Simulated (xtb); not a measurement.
# doublet CH4BrFGa: levels of theory compared

Aim: a comparison of 3 runs (GFN2-xTB, GFN0-xTB, GFN1-xTB) of doublet CH4BrFGa. 

The results are computed with xtb 6.7.1.

1 further run of the same task is left out (set aside as unsound or not needed).

## Step 1: Starting point

CH4BrFGa has 8 atoms, charge 0, and is taken as a doublet. As SMILES of the parent species, `[CH3][GaH-]([F])[Br]`. The shape comes from GFN2-xTB, which is rough for such elements, and wasn't checked as a minimum. That shape belongs to the parent species and isn't relaxed for this state.

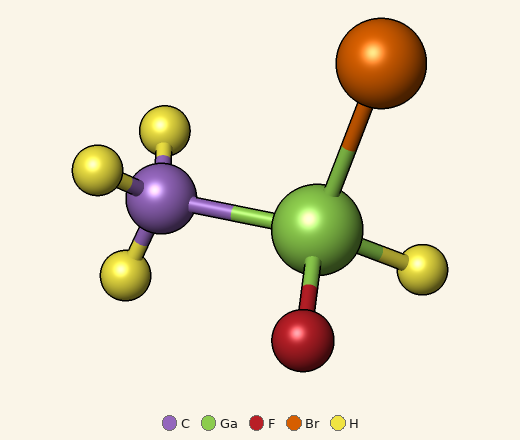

Viewed from a chosen angle; carbon purple, gallium green, fluorine red, bromine orange, hydrogen yellow.

## Step 2: Energy and gradient at GFN2-xTB (run 1)

Contents of xtb.inp:

```
$chrg 0
$spin 1
$end
```

Contents of mol.xyz:

```xyz
8
start
C     -0.186570     1.125950    -0.050220
Ga     0.126170    -0.870650     0.220300
F      1.887490    -1.196240     0.466130
Br    -0.511320    -2.029450    -1.706290
H     -1.239690     1.377970    -0.220200
H      0.145190     1.718240     0.809680
H      0.368580     1.498450    -0.921130
H     -0.589850    -1.624270     1.401740
```

Run with:

```
$ xtb --input xtb.inp --grad -- mol.xyz | tee run.log
```

Log:

```text
* xtb version 6.7.1
[...]
          :  # basis functions                  32          :
[...]
          :  # electrons                        25          :
[...]
          :  Hamiltonian                  GFN2-xTB          :
[...]
          :  net charge                          0          :
          :  unpaired electrons                  1          :
[...]
   *** convergence criteria satisfied after 21 iterations ***
[...]
         ::                     SUMMARY                     ::
         :::::::::::::::::::::::::::::::::::::::::::::::::::::
         :: total energy             -14.244557746146 Eh    ::
         :: gradient norm              0.036233351402 Eh/a0 ::
         :: HOMO-LUMO gap              7.884357448665 eV    ::
         ::.................................................::
         :: SCC energy               -14.305974175118 Eh    ::
         :: -> isotropic ES            0.038690328886 Eh    ::
         :: -> anisotropic ES         -0.001032732206 Eh    ::
         :: -> anisotropic XC         -0.010720011688 Eh    ::
         :: -> dispersion             -0.004148654250 Eh    ::
         :: repulsion energy           0.061416428972 Eh    ::
         :: add. restraining           0.000000000000 Eh    ::
         :: total charge               0.000000000000 e     ::
         :::::::::::::::::::::::::::::::::::::::::::::::::::::
[...]
        13        1.1016           -0.4506646             -12.2632 (HOMO)
        14                         -0.1609198              -4.3789 (LUMO)
[...]
     #   Z          covCN         q      C6AA      α(0)
     1   6 C        3.624    -0.088    22.648     6.859
     2  31 Ga       3.256     0.039   217.793    33.095
     3   9 F        0.690    -0.276    12.060     4.100
     4  35 Br       0.814    -0.025   185.383    21.952
     5   1 H        0.924     0.090     1.880     2.144
     6   1 H        0.924     0.094     1.843     2.123
     7   1 H        0.924     0.103     1.762     2.076
     8   1 H        0.899     0.064     2.162     2.301
[...]
     #   Z sym  total        # sym  WBO       # sym  WBO       # sym  WBO
 ---------------------------------------------------------------------------
     1   6 C    3.807 --     5 H    0.936     6 H    0.933     7 H    0.927
                             2 Ga   0.739     4 Br   0.152
     2  31 Ga   3.668 --     3 F    1.103     4 Br   1.025     1 C    0.739
                             8 H    0.648
     3   9 F    1.240 --     2 Ga   1.103
     4  35 Br   1.367 --     2 Ga   1.025     1 C    0.152     8 H    0.145
     5   1 H    0.990 --     1 C    0.936
     6   1 H    0.989 --     1 C    0.933
     7   1 H    0.988 --     1 C    0.927
     8   1 H    0.921 --     2 Ga   0.648     4 Br   0.145
 ---------------------------------------------------------------------------
[...]
molecular dipole:
                 x           y           z       tot (Debye)
 q only:       -1.103       1.104      -0.041
   full:       -0.858       1.804       0.990       5.666
molecular quadrupole (traceless):
[...]
          | TOTAL ENERGY              -14.244557746146 Eh   |
          | GRADIENT NORM               0.036233351402 Eh/α |
          | HOMO-LUMO GAP               7.884357448665 eV   |
           -------------------------------------------------
[...]
```

Standard error:

```text
normal termination of xtb
```

Run time: 0.048 s. Hardware: 1 thread of Intel Xeon Platinum 8259CL at 2.50GHz (Skylake/Cascade Lake), shared host.

## Step 3: Energy and gradient at GFN0-xTB (run 2)

xtb.inp is that of step 2.

Contents of geom.xyz:

```xyz
8

C     -0.18657000     1.12595000    -0.05022000
Ga     0.12617000    -0.87065000     0.22030000
F      1.88749000    -1.19624000     0.46613000
Br    -0.51132000    -2.02945000    -1.70629000
H     -1.23969000     1.37797000    -0.22020000
H      0.14519000     1.71824000     0.80968000
H      0.36858000     1.49845000    -0.92113000
H     -0.58985000    -1.62427000     1.40174000
```

Run with:

```
$ xtb --grad --gfn 0 --json -I xtb.inp -- geom.xyz > run.log
```

Log, cut to the lines that bear on the results:

```text
* xtb version 6.7.1
[...]
          :  # basis functions                  36          :
[...]
          :  # electrons                        25          :
[...]
 Zeroth order Hamiltonian       ...        0 min,  0.000 sec ( 12.377%)
[...]
         ::                     SUMMARY                     ::
         :::::::::::::::::::::::::::::::::::::::::::::::::::::
         :: total energy             -13.121714507359 Eh    ::
         :: gradient norm              0.033992007561 Eh/a0 ::
         :: HOMO-LUMO gap              6.977073825135 eV    ::
         ::.................................................::
         :: H0 energy                -13.087962879757 Eh    ::
         :: repulsion energy           0.064671560858 Eh    ::
         :: electrostat energy        -0.096678601453 Eh    ::
         :: -> Gsolv                   0.000000000000 Eh    ::
         ::    -> Gsasa                0.000000000000 Eh    ::
         ::    -> Gshift               0.000000000000 Eh    ::
         :: dispersion energy         -0.001744587006 Eh    ::
         :: short-range corr.         -0.000000000000 Eh    ::
         :: add. restraining           0.000000000000 Eh    ::
         :: total charge               0.000000000000 e     ::
         :::::::::::::::::::::::::::::::::::::::::::::::::::::
[...]
        13        1.0135           -0.4173969             -11.3579 (HOMO)
        14                         -0.1609942              -4.3809 (LUMO)
[...]
          | TOTAL ENERGY              -13.121714507359 Eh   |
          | GRADIENT NORM               0.033992007561 Eh/α |
          | HOMO-LUMO GAP               6.977073825135 eV   |
           -------------------------------------------------
[...]
```

Standard error:

```text
normal termination of xtb
```

It took 0.044 s on 1 thread of Intel Xeon Platinum 8259CL at 2.50GHz (Skylake/Cascade Lake), shared host.

## Step 4: Energy and gradient at GFN1-xTB (run 3)

xtb.inp is that of step 3.

Contents of input.xyz:

```xyz
8

C     -0.18657     1.12595    -0.05022
Ga     0.12617    -0.87065     0.22030
F      1.88749    -1.19624     0.46613
Br    -0.51132    -2.02945    -1.70629
H     -1.23969     1.37797    -0.22020
H      0.14519     1.71824     0.80968
H      0.36858     1.49845    -0.92113
H     -0.58985    -1.62427     1.40174
```

Run with:

```
$ xtb --grad --input xtb.inp --gfn 1 -P 1 -- input.xyz > xtb.out
```

Log:

```text
* xtb version 6.7.1
[...]
          :  # basis functions                  36          :
[...]
          :  # electrons                        25          :
[...]
          :  Hamiltonian                  GFN1-xTB          :
[...]
          :  net charge                          0          :
          :  unpaired electrons                  1          :
[...]
   *** convergence criteria satisfied after 16 iterations ***
[...]
         ::                     SUMMARY                     ::
         :::::::::::::::::::::::::::::::::::::::::::::::::::::
         :: total energy             -14.645465324768 Eh    ::
         :: gradient norm              0.037751353427 Eh/a0 ::
         :: HOMO-LUMO gap              6.542539503776 eV    ::
         ::.................................................::
         :: SCC energy               -14.713630392707 Eh    ::
         :: -> electrostatic           0.034120823585 Eh    ::
         :: repulsion energy           0.070445818519 Eh    ::
         :: dispersion energy         -0.002280750580 Eh    ::
         :: halogen bond corr.         0.000000000000 Eh    ::
         :: add. restraining           0.000000000000 Eh    ::
         :: total charge               0.000000000042 e     ::
         :::::::::::::::::::::::::::::::::::::::::::::::::::::
[...]
        13        1.0008           -0.4362548             -11.8711 (HOMO)
        14                         -0.1958209              -5.3286 (LUMO)
[...]
     #   Z sym  total        # sym  WBO       # sym  WBO       # sym  WBO
 ---------------------------------------------------------------------------
     1   6 C    3.864 --     5 H    0.964     6 H    0.961     7 H    0.956
                             2 Ga   0.684     4 Br   0.153
     2  31 Ga   3.490 --     4 Br   1.125     3 F    0.878     8 H    0.716
                             1 C    0.684
     3   9 F    1.092 --     2 Ga   0.878
     4  35 Br   1.476 --     2 Ga   1.125     1 C    0.153     8 H    0.110
     5   1 H    1.003 --     1 C    0.964
     6   1 H    1.001 --     1 C    0.961
     7   1 H    1.000 --     1 C    0.956
     8   1 H    0.963 --     2 Ga   0.716     4 Br   0.110
 ---------------------------------------------------------------------------
[...]
          | TOTAL ENERGY              -14.645465324768 Eh   |
          | GRADIENT NORM               0.037751353427 Eh/α |
          | HOMO-LUMO GAP               6.542539503776 eV   |
           -------------------------------------------------
[...]
```

Standard error:

```text
normal termination of xtb
```

It took 0.043 s on 1 thread of Intel Xeon Platinum 8259CL at 2.50GHz (Skylake/Cascade Lake), shared host.

## Step 5: All runs side by side

```csv
run,level,energy (Eh),dipole moment (D),HOMO energy (eV),LUMO energy (eV),wall time
1,GFN2-xTB,-14.244558,5.67,-12.26,-4.38,0.048 s
2,GFN0-xTB,-13.121715,6.12,-11.36,-4.38,0.044 s
3,GFN1-xTB,-14.645465,4.80,-11.87,-5.33,0.043 s
```

## Step 6: Summary of results

| quantity | value |
| --- | --- |
| run 3: total energy | -14.64547 Eh |
| run 3: dipole moment | 4.80 D |
| run 3: HOMO energy (partly filled) | -11.87 eV |
| run 3: LUMO energy | -5.33 eV |
| run 3: dispersion energy | -5.99 kJ/mol |
| run 3: largest force on an atom | 1.077 eV/Å |

**Reading.** The dipole moment (its size) runs from 4.80 D (GFN1-xTB) to 6.12 D (GFN0-xTB). Force-field and semi-empirical energies have zeros of their own, so their totals don't compare. All runs together took 0.14 s, the longest 0.048 s.
